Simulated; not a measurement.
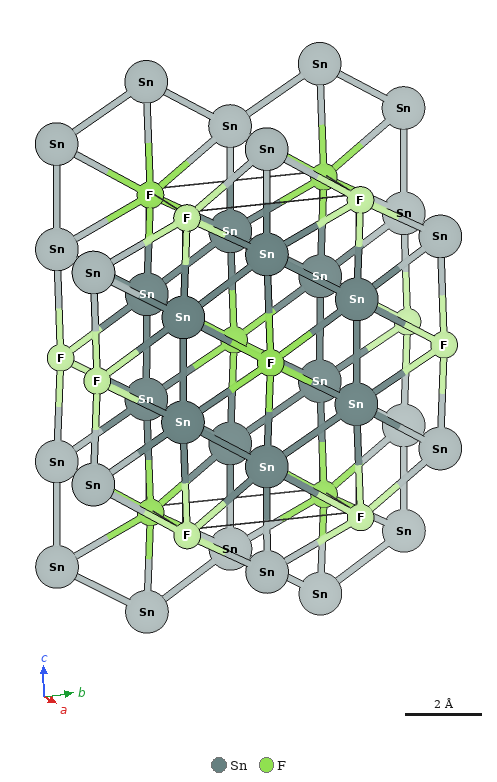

*The starting structure (ball-and-stick view of the cell of the calculation, seen slightly off an axis; neighbours outside the cell are drawn fainter). An atom can appear more than once, as a periodic image.*

Run report: Sn2F, geometry relaxation (part 1 of 3)

System: Sn2F (P1, 6 atoms in the cell).
Method: DFT PBE, scalar-relativistic, plane waves, PAW.

The structure was made by a generator, so it may or may not be a known phase. The run did not end well.

**Log**
```
Engine: dft, aarch64-unknown-linux-gnu
Pseudopotentials: kind: paw
Pseudopotential: Sn, paw, valence charge 14, recommended cutoff 420 eV (normal), Sn.paw
Pseudopotential: F, paw, valence charge 7, recommended cutoff 420 eV (normal), F.paw
Functional definition: PBE
  parameter kappa = 0.804
  parameter beta = 0.06672455060314922
  exchange = pbe_x(kappa = kappa, mu = beta*pi^2/3)
  correlation = pbe_c(beta = beta)
Crystal: 6 atoms, lattice volume = 132.834 Å³
Basis set: ecut = 420 eV, 2607 PW (Γ), exchange–correlation on 48×72×120 points (8 copies of the dense FFT grid, shifted against one another)
Bands: 42, of which v1, the nominal top of the filled ones, is band 35 counted from 1 (34 counted from 0)
Symmetry: 1 space group operations
Space group: P1 (ITA 1), of the structure as read, at distance tolerance 5.1e-5 Å
k-points: 68 of 128 (time reversal used)
Non-local potential: Sn, projectors of the file, l = 0: 2, l = 1: 2, l = 2: 2, l = 3: 2
Non-local potential: F, projectors of the file, l = 0: 2, l = 1: 2, l = 2: 1
PAW form: soft (Blöchl's): semilocal exchange-correlation on the pseudo side does not see the compensation charge
PAW one-centre angular grid: Sn, 590 points (default); XC on 64 Gauss nodes
PAW one-centre angular grid: F, 110 points (default); XC on 64 Gauss nodes
Initial density: superposition of atomic densities (neutral atoms: chi_scale 0, normalization atom), corrected by the library's trained network
Initial wavefunctions: pseudopotential atomic-orbital guess
Functional: x = pbe(κ = 0.804, μ = 0.2195149727645171), c = pbe(β = 0.06672455060314922)
SCF iter   1: F=—  HF=-25712.091323 eV  |F-HF|=—  |Δ(HF+E_count)|=         —  Δρ=2.25e-3  dr2=8.11e-3  ethr=1.77e-3  ⟨swp⟩=7.5  Hψ=11664  notcnv=0
preconditioner: auto → LDOS  [metal: Δε(μ)=0.015 eV  Ē_g=18.255 eV  σ=0.200 eV  W_gap=0.04  n_scr=28 (ndim 8)  ℏωp=27.0 eV  f_vac=0.023  D(μ)=2.56/eV (n_scr^D=10)  β→1.0]
SCF iter   2: F=—  HF=-25712.092948 eV  |F-HF|=—  |Δ(HF+E_count)|=   1.62e-3  Δρ=1.06e-3  dr2=9.54e-4  ethr=1.16e-5  ⟨swp⟩=2.3  Hψ=5836  notcnv=0
SCF iter   3: F=—  HF=-25712.092873 eV  |F-HF|=—  |Δ(HF+E_count)|=   7.51e-5  Δρ=4.32e-4  dr2=1.90e-4  ethr=1.36e-6  ⟨swp⟩=2.0  Hψ=5170  notcnv=0
SCF iter   4: F=—  HF=-25712.092843 eV  |F-HF|=—  |Δ(HF+E_count)|=   2.99e-5  Δρ=1.41e-4  dr2=1.84e-5  ethr=2.71e-7  ⟨swp⟩=2.0  Hψ=5011  notcnv=0
SCF iter   5: F=—  HF=-25712.092841 eV  |F-HF|=—  |Δ(HF+E_count)|=   2.33e-6  Δρ=1.96e-5  dr2=6.98e-7  ethr=2.63e-8  ⟨swp⟩=2.6  Hψ=5431  notcnv=0
SCF iter   6: F=-25712.092841 eV  HF=-25712.092841 eV  |F-HF|=9.30e-9  |Δ(HF+E_count)|=   3.24e-8  Δρ=4.46e-6  dr2=1.81e-8  ethr=1.43e-10  ⟨swp⟩=8.8  Hψ=13627  notcnv=0
SCF 1 converged in 6 iterations: F = -25712.092841 eV  dr2 = 1.81e-8
  greatest PAW one-centre occupation: 0.991 electrons in one spin orbital (limit 2), on the Sn atom at site 1 (counted from 0), in its partial waves of l = 2
relax step   1: F+E_penalty+E_count = -25712.09284088 eV  Δ(F+E_penalty+E_count) = +0.000e0 eV  max|allowed force component| = 6.348e-1 eV/Å  Δτ_max = 0.0000 Å  P = +1.707 GPa  Ω = 132.834 Å³  (6 SCF iters, dr2 threshold 1.00e-7 eV, accepted)
Crystal: 6 atoms, lattice volume = 139.619 Å³
Basis set: ecut = 420 eV, 2729 PW (Γ), exchange–correlation on 48×72×120 points (8 copies of the dense FFT grid, shifted against one another)
Initial density: handed on by an earlier stage of this run
Initial wavefunctions: those handed on with the density
iter 1 solved again at ethr=1.35e-3 eV; its pass at ethr=3.10e-3 eV (dr2=9.48e-1 eV) is discarded
SCF iter   1: F=—  HF=-25712.426968 eV  |F-HF|=—  |Δ(HF+E_count)|=         —  Δρ=2.67e-2  dr2=9.53e-1  ethr=1.35e-3  ⟨swp⟩=1.0  Hψ=15511  notcnv=0
preconditioner: auto → LDOS  [metal: Δε(μ)=0.012 eV  Ē_g=18.070 eV  σ=0.200 eV  W_gap=0.03  n_scr=30 (ndim 8)  ℏωp=26.3 eV  f_vac=0.033  D(μ)=2.64/eV (n_scr^D=10)  β→1.0]
SCF iter   2: F=—  HF=-25712.271567 eV  |F-HF|=—  |Δ(HF+E_count)|=   1.55e-1  Δρ=1.71e-2  dr2=4.78e-1  ethr=1.35e-3  ⟨swp⟩=3.1  Hψ=6166  notcnv=0
SCF iter   3: F=—  HF=-25712.115630 eV  |F-HF|=—  |Δ(HF+E_count)|=   1.56e-1  Δρ=2.74e-3  dr2=1.76e-2  ethr=6.83e-4  ⟨swp⟩=2.8  Hψ=6136  notcnv=0  defer=63
SCF iter   4: F=—  HF=-25712.111310 eV  |F-HF|=—  |Δ(HF+E_count)|=   4.32e-3  Δρ=6.81e-4  dr2=1.17e-3  ethr=2.51e-5  ⟨swp⟩=2.0  Hψ=5171  notcnv=0  defer=63
SCF iter   5: F=—  HF=-25712.111471 eV  |F-HF|=—  |Δ(HF+E_count)|=   1.61e-4  Δρ=1.74e-4  dr2=4.90e-5  ethr=1.67e-6  ⟨swp⟩=2.9  Hψ=4899  notcnv=0  defer=63
SCF iter   6: F=—  HF=-25712.111486 eV  |F-HF|=—  |Δ(HF+E_count)|=   1.50e-5  Δρ=6.20e-5  dr2=4.89e-6  ethr=7.00e-8  ⟨swp⟩=2.0  Hψ=5213  notcnv=0  defer=63
SCF iter   7: F=-25712.111487 eV  HF=-25712.111487 eV  |F-HF|=3.21e-8  |Δ(HF+E_count)|=   4.15e-7  Δρ=1.05e-5  dr2=1.29e-7  ethr=8.57e-10  ⟨swp⟩=9.8  Hψ=14455  notcnv=0
SCF 2 converged in 7 iterations: F = -25712.111487 eV  dr2 = 1.29e-7
  greatest PAW one-centre occupation: 0.992 electrons in one spin orbital (limit 2), on the Sn atom at site 1 (counted from 0), in its partial waves of l = 2
relax step   2: F+E_penalty+E_count = -25712.11148677 eV  Δ(F+E_penalty+E_count) = -1.865e-2 eV  max|allowed force component| = 9.221e-1 eV/Å  Δτ_max = 0.1932 Å  P = -1.037 GPa  Ω = 139.619 Å³  energy of the carried Pulay correction = -9.152e-3 eV  (7 SCF iters, dr2 threshold 6.00e-7 eV, accepted)
Crystal: 6 atoms, lattice volume = 137.698 Å³
Basis set: ecut = 420 eV, 2699 PW (Γ), exchange–correlation on 48×72×120 points (8 copies of the dense FFT grid, shifted against one another)
iter 1 solved again at ethr=6.97e-4 eV; its pass at ethr=3.10e-3 eV (dr2=4.88e-1 eV) is discarded
SCF iter   1: F=—  HF=-25712.552397 eV  |F-HF|=—  |Δ(HF+E_count)|=         —  Δρ=2.21e-2  dr2=4.90e-1  ethr=6.97e-4  ⟨swp⟩=1.0  Hψ=14653  notcnv=0
preconditioner: auto → LDOS  [metal: Δε(μ)=0.051 eV  Ē_g=18.197 eV  σ=0.200 eV  W_gap=0.14  n_scr=28 (ndim 8)  ℏωp=26.5 eV  f_vac=0.028  D(μ)=2.49/eV (n_scr^D=10)  β→1.0]
SCF iter   2: F=—  HF=-25712.432703 eV  |F-HF|=—  |Δ(HF+E_count)|=   1.20e-1  Δρ=9.50e-3  dr2=9.30e-2  ethr=6.97e-4  ⟨swp⟩=2.0  Hψ=5712  notcnv=0
SCF iter   3: F=—  HF=-25712.400899 eV  |F-HF|=—  |Δ(HF+E_count)|=   3.18e-2  Δρ=1.64e-3  dr2=5.03e-3  ethr=1.33e-4  ⟨swp⟩=2.0  Hψ=5780  notcnv=0
SCF iter   4: F=—  HF=-25712.399655 eV  |F-HF|=—  |Δ(HF+E_count)|=   1.24e-3  Δρ=5.21e-4  dr2=3.96e-4  ethr=7.19e-6  ⟨swp⟩=2.0  Hψ=5101  notcnv=0
SCF iter   5: F=—  HF=-25712.399784 eV  |F-HF|=—  |Δ(HF+E_count)|=   1.29e-4  Δρ=1.25e-4  dr2=2.02e-5  ethr=5.66e-7  ⟨swp⟩=2.0  Hψ=5031  notcnv=0
SCF iter   6: F=—  HF=-25712.399793 eV  |F-HF|=—  |Δ(HF+E_count)|=   9.06e-6  Δρ=3.96e-5  dr2=2.04e-6  ethr=2.89e-8  ⟨swp⟩=2.0  Hψ=5054  notcnv=0
SCF iter   7: F=-25712.399793 eV  HF=-25712.399793 eV  |F-HF|=5.26e-8  |Δ(HF+E_count)|=   4.16e-8  Δρ=7.12e-6  dr2=3.79e-8  ethr=8.57e-10  ⟨swp⟩=9.2  Hψ=13908  notcnv=0
SCF 3 converged in 7 iterations: F = -25712.399793 eV  dr2 = 3.79e-8
relax step   3: F+E_penalty+E_count = -25712.39979301 eV  Δ(F+E_penalty+E_count) = -2.883e-1 eV  max|allowed force component| = 5.134e-1 eV/Å  Δτ_max = 0.1468 Å  P = +0.325 GPa  Ω = 137.698 Å³  energy of the carried Pulay correction = -6.607e-3 eV  (7 SCF iters, dr2 threshold 6.00e-7 eV, accepted)
Crystal: 6 atoms, lattice volume = 137.914 Å³
Basis set: ecut = 420 eV, 2691 PW (Γ), exchange–correlation on 48×72×120 points (8 copies of the dense FFT grid, shifted against one another)
iter 1 solved again at ethr=1.15e-3 eV; its pass at ethr=3.10e-3 eV (dr2=8.06e-1 eV) is discarded
SCF iter   1: F=—  HF=-25712.718674 eV  |F-HF|=—  |Δ(HF+E_count)|=         —  Δρ=2.61e-2  dr2=8.08e-1  ethr=1.15e-3  ⟨swp⟩=1.0  Hψ=15026  notcnv=0
preconditioner: auto → LDOS  [metal: Δε(μ)=0.021 eV  Ē_g=18.405 eV  σ=0.200 eV  W_gap=0.06  n_scr=28 (ndim 8)  ℏωp=26.5 eV  f_vac=0.039  D(μ)=2.25/eV (n_scr^D=10)  β→1.0]
SCF iter   2: F=—  HF=-25712.550423 eV  |F-HF|=—  |Δ(HF+E_count)|=   1.68e-1  Δρ=1.25e-2  dr2=1.76e-1  ethr=1.15e-3  ⟨swp⟩=2.1  Hψ=5690  notcnv=0
SCF iter   3: F=—  HF=-25712.493505 eV  |F-HF|=—  |Δ(HF+E_count)|=   5.69e-2  Δρ=2.02e-3  dr2=8.94e-3  ethr=2.52e-4  ⟨swp⟩=2.0  Hψ=6021  notcnv=0  defer=58
SCF iter   4: F=—  HF=-25712.491262 eV  |F-HF|=—  |Δ(HF+E_count)|=   2.24e-3  Δρ=5.84e-4  dr2=5.89e-4  ethr=1.28e-5  ⟨swp⟩=2.0  Hψ=5029  notcnv=0  defer=58
SCF iter   5: F=—  HF=-25712.491216 eV  |F-HF|=—  |Δ(HF+E_count)|=   4.63e-5  Δρ=1.36e-4  dr2=3.36e-5  ethr=8.41e-7  ⟨swp⟩=2.0  Hψ=5011  notcnv=0  defer=58
SCF iter   6: F=—  HF=-25712.491224 eV  |F-HF|=—  |Δ(HF+E_count)|=   7.77e-6  Δρ=5.07e-5  dr2=4.01e-6  ethr=4.80e-8  ⟨swp⟩=2.2  Hψ=4928  notcnv=0  defer=56
SCF iter   7: F=-25712.491224 eV  HF=-25712.491224 eV  |F-HF|=2.10e-8  |Δ(HF+E_count)|=   1.91e-8  Δρ=1.08e-5  dr2=1.42e-7  ethr=8.57e-10  ⟨swp⟩=9.5  Hψ=14325  notcnv=0
SCF 4 converged in 7 iterations: F = -25712.491224 eV  dr2 = 1.42e-7
relax step   4: F+E_penalty+E_count = -25712.49122372 eV  Δ(F+E_penalty+E_count) = -9.143e-2 eV  max|allowed force component| = 1.350e0 eV/Å  Δτ_max = 0.1953 Å  P = +2.831 GPa  Ω = 137.914 Å³  energy of the carried Pulay correction = -6.895e-3 eV  (7 SCF iters, dr2 threshold 6.00e-7 eV, accepted)
Crystal: 6 atoms, lattice volume = 138.940 Å³
Basis set: ecut = 420 eV, 2727 PW (Γ), exchange–correlation on 48×72×120 points (8 copies of the dense FFT grid, shifted against one another)
SCF iter   1: F=—  HF=-25713.242085 eV  |F-HF|=—  |Δ(HF+E_count)|=         —  Δρ=2.84e-2  dr2=3.44e0  ethr=3.10e-3  ⟨swp⟩=8.7  Hψ=11596  notcnv=0
preconditioner: auto → LDOS  [metal: Δε(μ)=0.052 eV  Ē_g=18.332 eV  σ=0.200 eV  W_gap=0.15  n_scr=30 (ndim 8)  ℏωp=26.4 eV  f_vac=0.041  D(μ)=2.18/eV (n_scr^D=10)  β→1.0]
SCF iter   2: F=—  HF=-25712.824900 eV  |F-HF|=—  |Δ(HF+E_count)|=   4.17e-1  Δρ=1.68e-2  dr2=3.99e-1  ethr=3.10e-3  ⟨swp⟩=3.4  Hψ=5475  notcnv=0  defer=87
SCF iter   3: F=—  HF=-25712.707427 eV  |F-HF|=—  |Δ(HF+E_count)|=   1.17e-1  Δρ=4.20e-3  dr2=4.02e-2  ethr=5.70e-4  ⟨swp⟩=2.1  Hψ=5545  notcnv=0  defer=87
SCF iter   4: F=—  HF=-25712.696554 eV  |F-HF|=—  |Δ(HF+E_count)|=   1.09e-2  Δρ=7.99e-4  dr2=2.22e-3  ethr=5.75e-5  ⟨swp⟩=2.0  Hψ=5152  notcnv=0  defer=86
SCF iter   5: F=—  HF=-25712.696352 eV  |F-HF|=—  |Δ(HF+E_count)|=   2.02e-4  Δρ=2.09e-4  dr2=1.09e-4  ethr=3.17e-6  ⟨swp⟩=2.7  Hψ=4670  notcnv=0  defer=86
SCF iter   6: F=—  HF=-25712.696341 eV  |F-HF|=—  |Δ(HF+E_count)|=   1.08e-5  Δρ=7.91e-5  dr2=9.79e-6  ethr=1.56e-7  ⟨swp⟩=3.0  Hψ=5626  notcnv=0  defer=86
SCF iter   7: F=-25712.696341 eV  HF=-25712.696341 eV  |F-HF|=5.34e-8  |Δ(HF+E_count)|=   2.66e-7  Δρ=1.79e-5  dr2=4.78e-7  ethr=8.57e-10  ⟨swp⟩=10.1  Hψ=17096  notcnv=0
SCF 5 converged in 7 iterations: F = -25712.696341 eV  dr2 = 4.78e-7
relax step   5: F+E_penalty+E_count = -25712.69634061 eV  Δ(F+E_penalty+E_count) = -2.051e-1 eV  max|allowed force component| = 2.218e-1 eV/Å  Δτ_max = 0.1934 Å  P = +1.317 GPa  Ω = 138.940 Å³  energy of the carried Pulay correction = -8.257e-3 eV  (7 SCF iters, dr2 threshold 6.00e-7 eV, accepted)
Crystal: 6 atoms, lattice volume = 139.603 Å³
Basis set: ecut = 420 eV, 2735 PW (Γ), exchange–correlation on 48×72×120 points (8 copies of the dense FFT grid, shifted against one another)
iter 1 solved again at ethr=2.46e-3 eV; its pass at ethr=3.10e-3 eV (dr2=1.72e0 eV) is discarded
SCF iter   1: F=—  HF=-25713.158814 eV  |F-HF|=—  |Δ(HF+E_count)|=         —  Δρ=2.55e-2  dr2=1.73e0  ethr=2.46e-3  ⟨swp⟩=1.0  Hψ=15003  notcnv=0
preconditioner: auto → LDOS  [metal: Δε(μ)=0.037 eV  Ē_g=18.358 eV  σ=0.200 eV  W_gap=0.10  n_scr=30 (ndim 8)  ℏωp=26.3 eV  f_vac=0.039  D(μ)=1.97/eV (n_scr^D=10)  β→1.0]
SCF iter   2: F=—  HF=-25712.967990 eV  |F-HF|=—  |Δ(HF+E_count)|=   1.91e-1  Δρ=1.55e-2  dr2=3.75e-1  ethr=2.46e-3  ⟨swp⟩=3.1  Hψ=6462  notcnv=0  defer=20
SCF iter   3: F=—  HF=-25712.845038 eV  |F-HF|=—  |Δ(HF+E_count)|=   1.23e-1  Δρ=3.20e-3  dr2=1.94e-2  ethr=5.36e-4  ⟨swp⟩=2.0  Hψ=6002  notcnv=0  defer=79
SCF iter   4: F=—  HF=-25712.839182 eV  |F-HF|=—  |Δ(HF+E_count)|=   5.86e-3  Δρ=5.53e-4  dr2=8.33e-4  ethr=2.77e-5  ⟨swp⟩=2.0  Hψ=5062  notcnv=0  defer=79
SCF iter   5: F=—  HF=-25712.839179 eV  |F-HF|=—  |Δ(HF+E_count)|=   2.91e-6  Δρ=1.44e-4  dr2=4.07e-5  ethr=1.19e-6  ⟨swp⟩=2.9  Hψ=4831  notcnv=0  defer=79
SCF iter   6: F=—  HF=-25712.839342 eV  |F-HF|=—  |Δ(HF+E_count)|=   1.63e-4  Δρ=5.55e-5  dr2=3.98e-6  ethr=5.82e-8  ⟨swp⟩=2.0  Hψ=4750  notcnv=0  defer=81
SCF iter   7: F=-25712.839342 eV  HF=-25712.839342 eV  |F-HF|=3.10e-8  |Δ(HF+E_count)|=   7.06e-7  Δρ=1.10e-5  dr2=1.38e-7  ethr=8.57e-10  ⟨swp⟩=10.6  Hψ=14413  notcnv=0
SCF 6 converged in 7 iterations: F = -25712.839342 eV  dr2 = 1.38e-7
relax step   6: F+E_penalty+E_count = -25712.83934244 eV  Δ(F+E_penalty+E_count) = -1.430e-1 eV  max|allowed force component| = 4.351e-1 eV/Å  Δτ_max = 0.2000 Å  P = +0.931 GPa  Ω = 139.603 Å³  energy of the carried Pulay correction = -9.132e-3 eV  (7 SCF iters, dr2 threshold 6.00e-7 eV, accepted)
Crystal: 6 atoms, lattice volume = 139.983 Å³
Basis set: ecut = 420 eV, 2739 PW (Γ), exchange–correlation on 48×72×120 points (8 copies of the dense FFT grid, shifted against one another)
iter 1 solved again at ethr=1.46e-3 eV; its pass at ethr=3.10e-3 eV (dr2=1.02e0 eV) is discarded
```

Timing: a run of the PBE cell relaxation behind this (6 atoms in its input) was stopped at its time limit after 7.5 min of wall time on one thread of Arm Neoverse V2, with a peak memory of 0.52 GiB. Command: `dft run input.yaml --threads 1 --pin off --max-ram 2560MiB --backend cpu --events-out ev --progress --plain --runs-dir out`. The host was shared, so the time is rough. The program was a development build.
